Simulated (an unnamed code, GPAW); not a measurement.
## A 7-layer slab of Zr(0001): work function by functional and basis

How far do functional and basis move the work function of a 7-layer slab of Zr(0001)?

Calculated with GPAW 26.7.0 and the unnamed code; unnamed-code plane waves; slab in vacuum with a dipole correction, relaxation, in the first sound run; inputs show where later runs differ.

## 1. Starting point

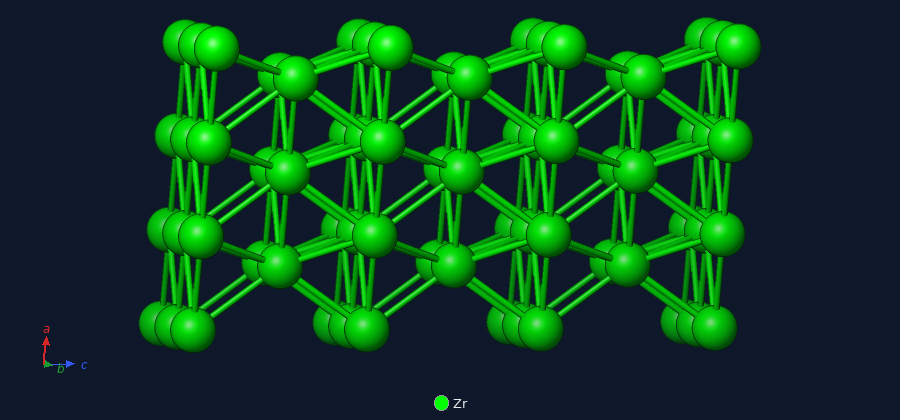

The cell as given, from the side, with the c axis across the page (zirconium green). 3×2×1 cells are drawn. Some periodic images of atoms are drawn too.

The cell holds 7 atoms: 7 Zr. Cell: a = 3.230 Å, b = 3.230 Å, c = 33.436 Å, α = 90.0°, β = 90.0°, γ = 60.0°. Vacuum lies along c.

## 2. Relaxation

The atoms are relaxed first, since the surface dipole, and with it the work function, follows the positions of the outer layers. The lowest 3 atoms are held at bulk positions and keep their forces.

The input, input.yaml:

```yaml
crystal:
  lattice:
    - [3.23, 0.0, 0.0]
    - [1.615, 2.7972620542, 0.0]
    - [0.0, 0.0, 33.43617]
  atoms:
    - { symbol: Zr, position: [0.0, 0.0, 0.2691695849] }
    - { symbol: Zr, position: [0.6666666667, 0.6666666667, 0.3461130566] }
    - { symbol: Zr, position: [0.0, 0.0, 0.4230565283] }
    - { symbol: Zr, position: [0.6666666667, 0.6666666667, 0.5] }
    - { symbol: Zr, position: [0.0, 0.0, 0.5769434717] }
    - { symbol: Zr, position: [0.6666666667, 0.6666666667, 0.6538869434] }
    - { symbol: Zr, position: [0.0, 0.0, 0.7308304151] }
kpoints:
  mp_grid: { grid: [11, 11, 1] }
hamiltonian:
  xc: pbe
scf:
  occupations: { method: fermi_dirac, width: 0.1 }
efield:
  axis: 3
  dipole_correction: true
  ramp_width: 0.05
relax:
  f_tol: 0.02
  max_steps: 60
  constraints: [{ sites: [0, 1, 2] }]
output:
  write_potential: true
  write_density: true
  volumetric_format: npy
```

On the command line:

```sh
> dft run input.yaml --threads 4 --pin off --max-ram 8192MiB --backend cpu --events-out ev --progress --plain --runs-dir out
```

Numbers of over 12 decimals in the logs are rounded to 6 here.

The program printed:

```text
Engine: dft, x86_64-unknown-linux-gnu
Pseudopotentials: kind: paw
Pseudopotential: Zr, paw, valence charge 12, recommended cutoff 420 eV (normal), Zr.paw
Functional definition: PBE
  parameter kappa = 0.804
  parameter beta = 0.066725
  exchange = pbe_x(kappa = kappa, mu = beta*pi^2/3)
  correlation = pbe_c(beta = beta)
Crystal: 7 atoms, lattice volume = 302.101 Å³
Basis set: ecut = 420 eV, 6027 PW (Γ), exchange–correlation on 48×48×450 points (8 copies of the dense FFT grid, shifted against one another)
Bands: 51, of which v1, the nominal top of the filled ones, is band 42 counted from 1 (41 counted from 0)
Symmetry: 6 space group operations
k-points: 16 of 121 (time reversal used)
Non-local potential: Zr, projectors of the file, l = 0: 3, l = 1: 2, l = 2: 2, l = 3: 2
PAW form: soft (Blöchl's): semilocal exchange-correlation on the pseudo side does not see the compensation charge
PAW one-centre angular grid: Zr, 590 points (default); XC on 64 Gauss nodes
Initial density: superposition of atomic densities (neutral atoms: chi_scale 0, normalization atom), corrected by the library's trained network
Initial wavefunctions: pseudopotential atomic-orbital guess
Functional: x = pbe(κ = 0.804, μ = 0.219515), c = pbe(β = 0.066725)
SCF iter   1: F=—  HF=-29285.131192 eV  |F-HF|=—  |Δ(HF+E_count)|=         —  Δρ=5.05e-3  dr2=3.02e0  ethr=1.77e-3  p=0.000 e·Å  D=1.89e-13 V/Å  ΔV_dip=-0.00 eV  dr2_dipole=1.05e-5  V_vac-E_F(+/−)=4.16/4.16 eV  ⟨swp⟩=8.1  Hψ=3493  notcnv=0
efield: sawtooth ramp at fractional position 0.9750 (placed from the atoms, in the widest stretch of the axis that holds none; the zero of the levels goes with the place), width 0.0500; the density the first Hamiltonian is built on has a dipole p = 0.000 e·Å; the dipole correction subtracts the counter field D = 1.89e-13 V/Å, which shifts the + side's vacuum level by -0.00 eV against the − side's; the planar-averaged density in the ramp window peaks in size at 3.1e-5 e/Å³
preconditioner: auto → LDOS  [metal: Δε(μ)=0.040 eV  Ē_g=2.392 eV  σ=0.100 eV  W_gap=0.10  n_scr=22 (ndim 8)  ℏωp=11.3 eV  f_vac=0.409  D(μ)=10.09/eV (n_scr^D=92)  β→1.0]
SCF iter   2: F=—  HF=-29285.109658 eV  |F-HF|=—  |Δ(HF+E_count)|=   2.15e-2  Δρ=1.03e-3  dr2=2.38e-2  ethr=1.77e-3  p=-0.000 e·Å  D=-8.38e-6 V/Å  ΔV_dip=0.00 eV  dr2_dipole=1.92e-5  V_vac-E_F(+/−)=4.16/4.16 eV  ⟨swp⟩=1.0  Hψ=944  notcnv=0
SCF iter   3: F=—  HF=-29285.110269 eV  |F-HF|=—  |Δ(HF+E_count)|=   6.11e-4  Δρ=3.05e-4  dr2=1.12e-3  ethr=2.83e-5  p=0.000 e·Å  D=1.50e-5 V/Å  ΔV_dip=-0.00 eV  dr2_dipole=6.19e-8  V_vac-E_F(+/−)=4.18/4.18 eV  ⟨swp⟩=2.0  Hψ=992  notcnv=0
SCF iter   4: F=—  HF=-29285.110034 eV  |F-HF|=—  |Δ(HF+E_count)|=   2.35e-4  Δρ=9.96e-5  dr2=5.54e-5  ethr=1.33e-6  p=0.000 e·Å  D=6.96e-6 V/Å  ΔV_dip=-0.00 eV  dr2_dipole=1.54e-9  V_vac-E_F(+/−)=4.19/4.19 eV  ⟨swp⟩=2.3  Hψ=1113  notcnv=0
iter 5 did not close the SCF: its close was put off for the readings that it lacked (scf_convergence_deferred on its scf_iter line)
SCF iter   5: F=-29285.110061 eV  HF=-29285.110059 eV  |F-HF|=1.81e-6  |Δ(HF+E_count)|=   2.52e-5  Δρ=3.26e-5  dr2=5.91e-6  ethr=6.59e-8  p=0.000 e·Å  D=3.33e-6 V/Å  ΔV_dip=-0.00 eV  dr2_dipole=6.08e-11  V_vac-E_F(+/−)=4.19/4.19 eV  ⟨swp⟩=2.4  Hψ=1399  notcnv=0
SCF iter   6: F=-29285.110062 eV  HF=-29285.110063 eV  |F-HF|=5.86e-7  |Δ(HF+E_count)|=   3.88e-6  Δρ=1.25e-5  dr2=1.52e-6  ethr=7.04e-9  p=0.000 e·Å  D=1.38e-6 V/Å  ΔV_dip=-0.00 eV  dr2_dipole=5.54e-10  V_vac-E_F(+/−)=4.19/4.19 eV  ⟨swp⟩=10.3  Hψ=7735  notcnv=0
SCF 1 converged in 6 iterations: F = -29285.110062 eV  dr2 = 1.52e-6
  greatest PAW one-centre occupation: 0.996 electrons in one spin orbital (limit 2), on the Zr atom at site 0 (counted from 0), in its partial waves of l = 0
relax step   1: F+E_penalty+E_count = -29285.11006218 eV  Δ(F+E_penalty+E_count) = +0.000e0 eV  max|allowed force component| = 5.717e-1 eV/Å  Δτ_max = 0.0000 Å  (6 SCF iters, dr2 threshold 1.00e-5 eV, accepted)
Initial density: handed on by an earlier stage of this run
Initial wavefunctions: those handed on with the density
SCF iter   1: F=—  HF=-29285.235767 eV  |F-HF|=—  |Δ(HF+E_count)|=         —  Δρ=6.83e-3  dr2=4.17e0  ethr=3.10e-3  p=0.000 e·Å  D=1.39e-6 V/Å  ΔV_dip=-0.00 eV  dr2_dipole=1.07e0  V_vac-E_F(+/−)=4.20/4.20 eV  ⟨swp⟩=4.5  Hψ=1814  notcnv=0
efield: sawtooth ramp at fractional position 0.9750 (handed on by an earlier solve), width 0.0500; the density the first Hamiltonian is built on has a dipole p = 0.000 e·Å; the dipole correction subtracts the counter field D = 1.39e-6 V/Å, which shifts the + side's vacuum level by -0.00 eV against the − side's; the planar-averaged density in the ramp window peaks in size at 2.9e-7 e/Å³
preconditioner: auto → LDOS  [metal: Δε(μ)=0.019 eV  Ē_g=2.416 eV  σ=0.100 eV  W_gap=0.05  n_scr=22 (ndim 8)  ℏωp=11.3 eV  f_vac=0.413  D(μ)=8.55/eV (n_scr^D=42)  β→1.0]
SCF iter   2: F=—  HF=-29285.143067 eV  |F-HF|=—  |Δ(HF+E_count)|=   9.27e-2  Δρ=3.43e-3  dr2=2.63e-1  ethr=3.10e-3  p=0.008 e·Å  D=4.76e-3 V/Å  ΔV_dip=-0.16 eV  dr2_dipole=2.94e-3  V_vac-E_F(+/−)=4.05/4.21 eV  ⟨swp⟩=2.1  Hψ=1105  notcnv=0
SCF iter   3: F=—  HF=-29285.129682 eV  |F-HF|=—  |Δ(HF+E_count)|=   1.34e-2  Δρ=1.33e-3  dr2=2.13e-2  ethr=3.13e-4  p=0.004 e·Å  D=2.11e-3 V/Å  ΔV_dip=-0.07 eV  dr2_dipole=1.52e-4  V_vac-E_F(+/−)=4.13/4.20 eV  ⟨swp⟩=2.1  Hψ=1503  notcnv=0
SCF iter   4: F=—  HF=-29285.126244 eV  |F-HF|=—  |Δ(HF+E_count)|=   3.44e-3  Δρ=2.69e-4  dr2=9.92e-4  ethr=2.54e-5  p=0.004 e·Å  D=2.69e-3 V/Å  ΔV_dip=-0.09 eV  dr2_dipole=7.43e-4  V_vac-E_F(+/−)=4.11/4.20 eV  ⟨swp⟩=2.0  Hψ=1402  notcnv=0
SCF iter   5: F=—  HF=-29285.125958 eV  |F-HF|=—  |Δ(HF+E_count)|=   2.86e-4  Δρ=7.80e-5  dr2=5.30e-5  ethr=1.18e-6  p=0.004 e·Å  D=2.43e-3 V/Å  ΔV_dip=-0.08 eV  dr2_dipole=6.35e-6  V_vac-E_F(+/−)=4.12/4.20 eV  ⟨swp⟩=2.1  Hψ=1145  notcnv=0
SCF iter   6: F=-29285.125940 eV  HF=-29285.125964 eV  |F-HF|=2.39e-5  |Δ(HF+E_count)|=   5.88e-6  Δρ=3.09e-5  dr2=1.76e-5  ethr=2.43e-8  p=0.004 e·Å  D=2.37e-3 V/Å  ΔV_dip=-0.08 eV  dr2_dipole=1.09e-5  V_vac-E_F(+/−)=4.12/4.20 eV  ⟨swp⟩=12.4  Hψ=8544  notcnv=0
SCF 2 converged in 6 iterations: F = -29285.125940 eV  dr2 = 1.76e-5
  Residual-converged pass: ⟨swp⟩=1.0  Hψ=880  notcnv=0  max |occ|·‖R‖ = 6.9e-9 eV (tolerance 1.0e-8 eV)  dr2=1.76e-5  dr2_onsite=2.90e-8  max |Δocc| = 1.3e-10
  greatest PAW one-centre occupation: 0.996 electrons in one spin orbital (limit 2), on the Zr atom at site 6 (counted from 0), in its partial waves of l = 0
[...]
SCF iter   5: F=—  HF=-29285.149900 eV  |F-HF|=—  |Δ(HF+E_count)|=   3.04e-5  Δρ=4.89e-5  dr2=2.83e-5  ethr=2.17e-7  p=0.001 e·Å  D=7.32e-4 V/Å  ΔV_dip=-0.02 eV  dr2_dipole=3.46e-7  V_vac-E_F(+/−)=4.17/4.20 eV  ⟨swp⟩=2.8  Hψ=1533  notcnv=0
SCF iter   6: F=-29285.149895 eV  HF=-29285.149897 eV  |F-HF|=2.17e-6  |Δ(HF+E_count)|=   2.90e-6  Δρ=1.33e-5  dr2=2.77e-6  ethr=2.05e-8  p=0.001 e·Å  D=7.11e-4 V/Å  ΔV_dip=-0.02 eV  dr2_dipole=6.75e-8  V_vac-E_F(+/−)=4.17/4.20 eV  ⟨swp⟩=12.1  Hψ=8140  notcnv=0
SCF 3 converged in 6 iterations: F = -29285.149895 eV  dr2 = 2.77e-6
  Residual-converged pass: ⟨swp⟩=1.1  Hψ=881  notcnv=0  max |occ|·‖R‖ = 7.0e-9 eV (tolerance 1.0e-8 eV)  dr2=2.77e-6  dr2_onsite=7.57e-9  max |Δocc| = 6.9e-11
relax step   3: F+E_penalty+E_count = -29285.14989528 eV  Δ(F+E_penalty+E_count) = -2.396e-2 eV  max|allowed force component| = 6.906e-2 eV/Å  Δτ_max = 0.0690 Å  (6 SCF iters, dr2 threshold 1.72e-5 eV, accepted)
[...]
relax step   4: F+E_penalty+E_count = -29285.14974658 eV  Δ(F+E_penalty+E_count) = +1.487e-4 eV  max|allowed force component| = 7.562e-2 eV/Å  Δτ_max = 0.0163 Å  (6 SCF iters, rejected (line search))
[...]
relax step   5: F+E_penalty+E_count = -29285.14989756 eV  Δ(F+E_penalty+E_count) = -2.279e-6 eV  max|allowed force component| = 7.004e-2 eV/Å  Δτ_max = 0.0000 Å  (7 SCF iters, accepted)
[...]
relax step   6: F+E_penalty+E_count = -29285.14980119 eV  Δ(F+E_penalty+E_count) = +9.638e-5 eV  max|allowed force component| = 7.234e-2 eV/Å  Δτ_max = 0.0157 Å  (6 SCF iters, rejected (line search))
SCF iter   1: F=—  HF=-29285.151851 eV  |F-HF|=—  |Δ(HF+E_count)|=         —  Δρ=7.69e-4  dr2=2.34e-2  ethr=2.27e-4  p=0.002 e·Å  D=1.09e-3 V/Å  ΔV_dip=-0.04 eV  dr2_dipole=1.69e-3  V_vac-E_F(+/−)=4.16/4.20 eV  ⟨swp⟩=1.9  Hψ=1135  notcnv=0
efield: sawtooth ramp at fractional position 0.9750 (handed on by an earlier solve), width 0.0500; the density the first Hamiltonian is built on has a dipole p = 0.002 e·Å; the dipole correction subtracts the counter field D = 1.09e-3 V/Å, which shifts the + side's vacuum level by -0.04 eV against the − side's; the planar-averaged density in the ramp window peaks in size at 3.0e-7 e/Å³
preconditioner: auto → LDOS  [metal: Δε(μ)=0.010 eV  Ē_g=2.404 eV  σ=0.100 eV  W_gap=0.02  n_scr=22 (ndim 8)  ℏωp=11.3 eV  f_vac=0.412  D(μ)=9.09/eV (n_scr^D=66)  β→1.0]
SCF iter   2: F=—  HF=-29285.150968 eV  |F-HF|=—  |Δ(HF+E_count)|=   8.83e-4  Δρ=3.84e-4  dr2=3.65e-3  ethr=2.79e-5  p=0.002 e·Å  D=1.27e-3 V/Å  ΔV_dip=-0.04 eV  dr2_dipole=3.88e-4  V_vac-E_F(+/−)=4.16/4.20 eV  ⟨swp⟩=1.8  Hψ=961  notcnv=0
SCF iter   3: F=—  HF=-29285.150773 eV  |F-HF|=—  |Δ(HF+E_count)|=   1.95e-4  Δρ=1.07e-4  dr2=1.28e-4  ethr=4.34e-6  p=0.002 e·Å  D=1.06e-3 V/Å  ΔV_dip=-0.04 eV  dr2_dipole=1.45e-6  V_vac-E_F(+/−)=4.16/4.20 eV  ⟨swp⟩=2.2  Hψ=1078  notcnv=0
SCF iter   4: F=—  HF=-29285.150760 eV  |F-HF|=—  |Δ(HF+E_count)|=   1.36e-5  Δρ=2.77e-5  dr2=4.15e-6  ethr=1.53e-7  p=0.002 e·Å  D=9.92e-4 V/Å  ΔV_dip=-0.03 eV  dr2_dipole=3.54e-7  V_vac-E_F(+/−)=4.17/4.20 eV  ⟨swp⟩=2.1  Hψ=1344  notcnv=0
SCF iter   5: F=—  HF=-29285.150438 eV  |F-HF|=—  |Δ(HF+E_count)|=   3.22e-4  Δρ=6.86e-6  dr2=6.73e-7  ethr=4.94e-9  p=0.002 e·Å  D=9.38e-4 V/Å  ΔV_dip=-0.03 eV  dr2_dipole=2.75e-9  V_vac-E_F(+/−)=4.17/4.20 eV  ⟨swp⟩=2.3  Hψ=1336  notcnv=0
SCF iter   6: F=—  HF=-29285.150438 eV  |F-HF|=—  |Δ(HF+E_count)|=   4.07e-8  Δρ=2.66e-6  dr2=1.16e-7  ethr=8.01e-10  p=0.002 e·Å  D=9.11e-4 V/Å  ΔV_dip=-0.03 eV  dr2_dipole=3.02e-8  V_vac-E_F(+/−)=4.17/4.20 eV  ⟨swp⟩=2.1  Hψ=1006  notcnv=0
SCF iter   7: F=-29285.150438 eV  HF=-29285.150438 eV  |F-HF|=1.00e-8  |Δ(HF+E_count)|=   3.43e-8  Δρ=1.47e-6  dr2=2.06e-8  ethr=1.19e-10  p=0.001 e·Å  D=8.90e-4 V/Å  ΔV_dip=-0.03 eV  dr2_dipole=2.11e-11  V_vac-E_F(+/−)=4.17/4.20 eV  ⟨swp⟩=9.9  Hψ=6060  notcnv=0
SCF 7 converged in 7 iterations: F = -29285.150438 eV  dr2 = 2.06e-8
relax step   7: F+E_penalty+E_count = -29285.15043800 eV  Δ(F+E_penalty+E_count) = -5.404e-4 eV  max|allowed force component| = 1.568e-2 eV/Å  Δτ_max = 0.0076 Å  (7 SCF iters, accepted)
NSCF: frozen V_eff on 16 k-points
the band table was solved once a step of the walk had ended and its energy, with any forces and stress, was formed, with the checks that follow a solve (3625 applications of the Hamiltonian). They found nothing against the state; the energy, forces and stress were not computed again (output.eigenvalues in the input reference)
WARN: The output density's exchange-correlation potential varies sharply where the density is thin. Do not read a vacuum level from v_tot or v_xc, or from such a field of the output density. On a cell that repeats whose density bears no net charge and no dipole along the vacuum's axis use v_es (v_loc + v_h of the components); under efield.dipole_correction with no amplitude use v_es + v_field, which holds any externa [...]
SCF converged after 7 iterations
Free energy (F): -29285.150438 eV
Harris-Foulkes:  -29285.150438 eV  (|F-HF|=1.00e-8)
Internal energy: -29284.840163 eV  (E = F + TS)
E sigma→0 (E₀):  -29284.995301 eV
Entropy (-TS):   -0.310275 eV (-44.325 meV/atom)
Fermi energy:    5.705859 eV
Dipole field:    D = 0.000885 V/Å  (p = 0.001478 e·Å, saw-weighted, corrected)
Work function:   Φ+ = 4.1695 eV   Φ− = 4.1991 eV
Levels:          The Fermi level and band energies are counted from a zero that moves with the ramp; work functions are not
--- Per-component energies (eV) ---
  E_band       = -1372.544363
  E_kinetic    = 2324.024198
  E_local      = -89109.552362  (includes V_loc(G=0)·N_el)
  E_nonlocal   = 565.258971
  E_hartree    = 43371.274756
  E_xc         = -1127.243239
  E_vxc        = -1330.629511  (∫ρ·V_xc dr)
  E_paw        = -20679.068960  (= ΣΔE_a)
  E_vpaw       = -564.200226  (= ΣTr[D̂ρ^β])
  E_aug_tail   = 0.000172  (compensation charges beyond the density's cutoff)
  E_efield     = 0.000001  (sawtooth field / dipole correction)
  E_vefield    = -0.001439  (∫n·V_field dr)
  E_ewald      = 35370.466301
  E_smearing   = -0.310275  (= −TS)
  E_closure    = -0.000000  (closes the sum)
  Σ components = -29285.150438   (vs F -29285.150438, Δ=0.00e0)
--- Forces (eV/Å), atoms counted from 1 ---
  atom   1  Zr     0.00000000     0.00000000     0.43640492
  atom   2  Zr    -0.00000000    -0.00000000    -0.56715263
  atom   3  Zr     0.00000000     0.00000000     0.13286602
  atom   4  Zr    -0.00000000    -0.00000000     0.00192402
  atom   5  Zr     0.00000000     0.00000000     0.00011919
  atom   6  Zr    -0.00000000    -0.00000000     0.01152312
  atom   7  Zr    -0.00000000     0.00000000    -0.01568352
  max |Σ_I F_I| component: 1.13e-6 eV/Å
--- Band table (eV; the first three rows and the last of 16) ---
  k-point 0: bands = [... 38 lower, 6.0590, 6.3227, 6.4414, 6.4414, 6.4879, 6.4879, 6.5410, 6.5410, ... 5 higher]
  k-point 1: bands = [... 38 lower, 5.9284, 6.0342, 6.1437, 6.1705, 6.2921, 6.3574, 6.5176, 6.6108, ... 5 higher]
  k-point 2: bands = [... 38 lower, 5.3879, 5.5329, 5.5727, 5.8131, 5.8322, 6.0477, 6.2278, 6.5249, ... 5 higher]
  k-point 15: bands = [... 38 lower, 4.6539, 4.9650, 5.0372, 5.5196, 5.5978, 5.7743, 5.8642, 5.9576, ... 5 higher]
--- Relaxed structure (7 steps of the walk, 5 accepted, 0 SCFs on fresh bases) ---
  F+E_penalty+E_count = -29285.15043800 eV   max|allowed force component| = 1.568e-2 eV/Å
  atoms:
    - { symbol: Zr, position: [0, 0, 0.269170] }
    - { symbol: Zr, position: [0.666667, 0.666667, 0.346113] }
    - { symbol: Zr, position: [0, 0, 0.423057] }
    - { symbol: Zr, position: [0.666667, 0.666667, 0.500764] }
    - { symbol: Zr, position: [7.990948901350195e-19, 0, 0.577986] }
    - { symbol: Zr, position: [0.666667, 0.666667, 0.657074] }
    - { symbol: Zr, position: [-7.200893042224563e-19, 0, 0.729891] }
```

Elapsed: 28 s, on 4 threads of INTEL XEON PLATINUM 8581C at 2.10GHz (Emerald Rapids), shared host; peak memory 0.81 GiB.

The steps of the relaxation:

```csv
step,energy less that of the first step (eV),largest force component (eV/Å)
1,0.0000,0.5717
2,-0.0159,0.5246
3,-0.0398,0.0691
4,-0.0397,0.0756
5,-0.0398,0.0700
6,-0.0397,0.0723
7,-0.0404,0.0157
```

Relaxation steps 4, 6 were tried and not accepted.

Forces are held to the 6 operations that the run works with; a distortion that breaks them can't arise in this run.

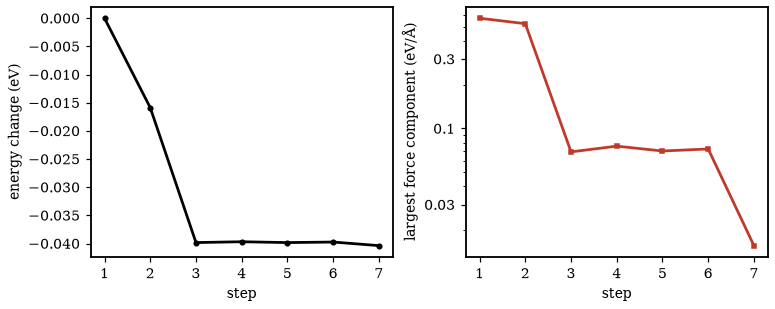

Energy and largest force along the relaxation.

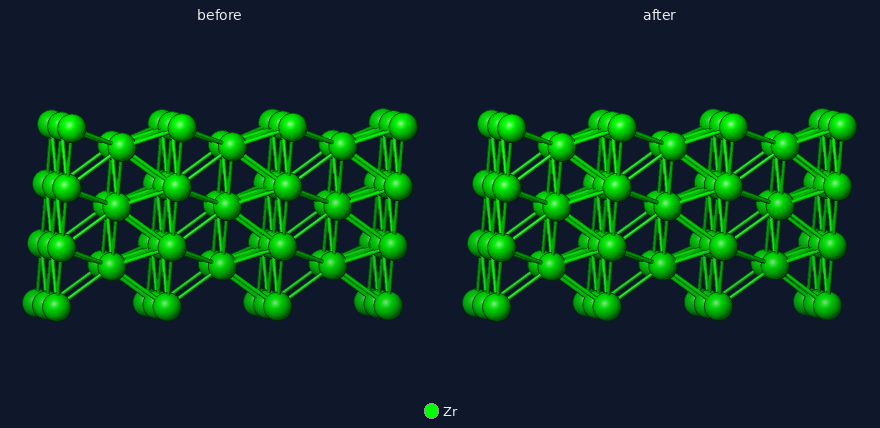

Before and after, at one scale.

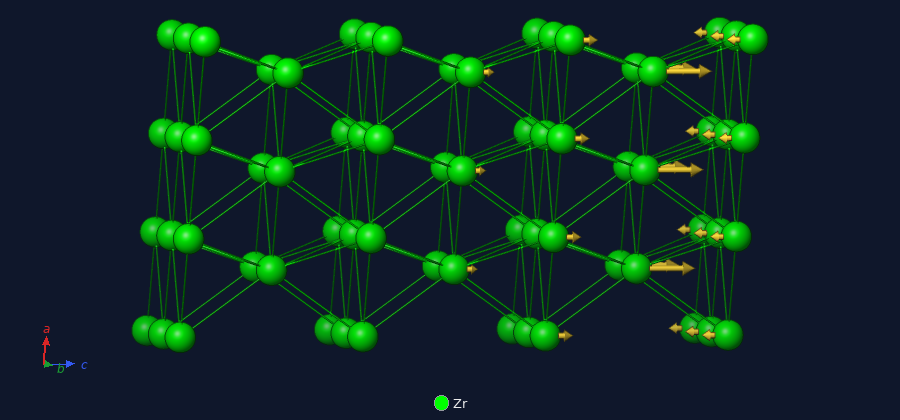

Displacements in the relaxation, exaggerated; the longest in the cell stands for 0.11 Å. 3×2×1 cells are drawn. Some periodic images of atoms are drawn too.

The atoms that moved most (Å):

```csv
atom,dx,dy,dz,length
Zr6,0.000,0.000,0.107,0.107
Zr5,0.000,0.000,0.035,0.035
Zr7,0.000,0.000,-0.031,0.031
Zr4,0.000,0.000,0.026,0.026
```

This step gave:

| Quantity | Value |
| --- | --- |
| free energy | -29285.1504 eV |
| smearing term TS | 0.3103 eV |
| symmetry operations | 6 |
| upper work function | 4.169 eV |
| lower work function | 4.199 eV |
| dipole along the normal | 0.001478 e·Å |
| dipole field | 8.85e-4 V/Å |
| vacuum level above | 9.875 eV |
| vacuum level below | 9.905 eV |

The electrostatic potential energy of an electron (with the applied field's), less the Fermi level, planar mean oscillates, so the rows of the table below give means over windows of 2.53 Å about each position, cut where the curve ends. Its maxima inside the range that stand out by 2 % of the span (Å: eV): 10.3: -0.119, 12.9: -0.375, 15.5: -0.212, 18.0: -0.338, 20.7: 0.0612, 23.2: -0.956. Its minima: 9.1: -17.9, 11.6: -17.9, 14.1: -17.9, 16.8: -17.9, 19.3: -17.9, 22.0: -17.9, 24.4: -18.0.

Electrostatic potential energy of an electron (with the applied field's), less the Fermi level, planar mean against z; means over each step:

```csv
z (Å),"electrostatic potential energy of an electron (with the applied field's), less the Fermi level, planar mean (eV)"
1.26,4.20
3.79,4.20
6.33,3.69
8.86,-8.50
11.39,-8.43
13.92,-8.49
16.45,-8.49
18.98,-8.47
21.51,-8.28
24.04,-8.85
26.57,2.71
29.10,4.16
31.63,4.17
```

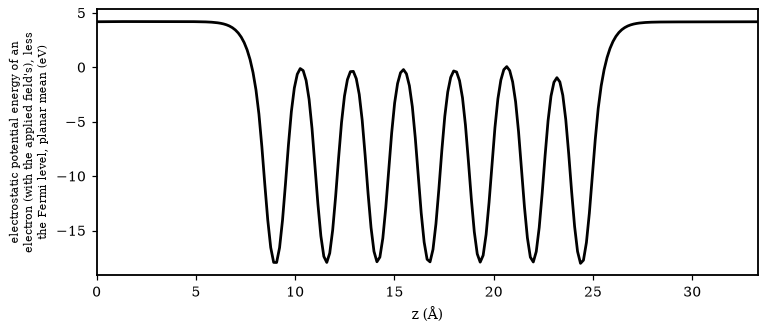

Electrostatic potential energy of an electron (with the applied field's), less the Fermi level, planar mean against z.

(Continued in part 2 of 3.)

[Logs are printed without paths, hosts, clocks, repeated set-up lines and the standing remarks that a program may print on its own settings, such as how far it seeks lower states.]

[Hosts, paths, dates, database ids (printed as entryN), source tags and the programs' standing remarks are cut or masked in the printed files.]
